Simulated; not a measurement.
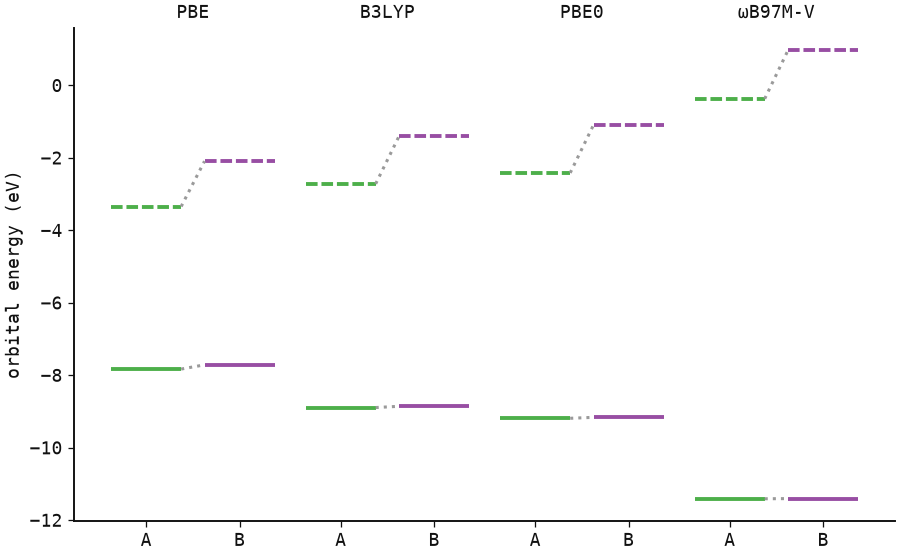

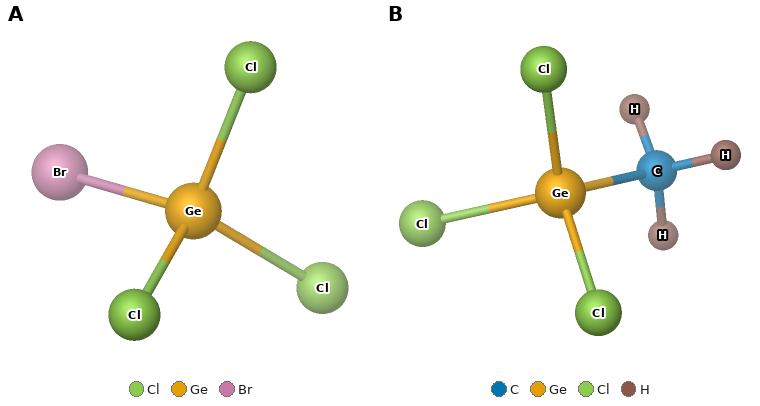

One change: A, GeBrCl₃ (SMILES [Cl][Ge]([Cl])([Cl])[Br]), becomes B, CH₃Cl₃Ge (SMILES [CH3][Ge]([Cl])([Cl])[Cl]). Br on Ge is replaced by CH₃. HOMO (solid) and LUMO (dashed) computed in def2-TZVPP at PBE0-D4/def2-TZVP geometries, both minima by their frequencies, gas phase. Empty levels above zero depend strongly on the basis.

What does the change do to HOMO and LUMO?

Answer. PBE: the HOMO rises by 0.12 eV, the LUMO rises by 1.25 eV, and the separation goes from 4.49 to 5.62 eV. B3LYP: the HOMO rises by 0.03 eV, the LUMO rises by 1.31 eV, and the separation goes from 6.17 to 7.45 eV. PBE0: the HOMO rises by 0.03 eV, the LUMO rises by 1.32 eV, and the separation goes from 6.77 to 8.07 eV. ωB97M-V: the HOMO hardly moves, the LUMO rises by 1.34 eV, and the separation goes from 11.04 to 12.38 eV.

Do the functionals agree on the effect?

Answer. They agree on the direction for both levels; the HOMO shift lies between 0.00 and 0.12 eV and the LUMO shift between 1.25 and 1.34 eV, while the separations themselves differ by up to 6.8 eV between functionals.
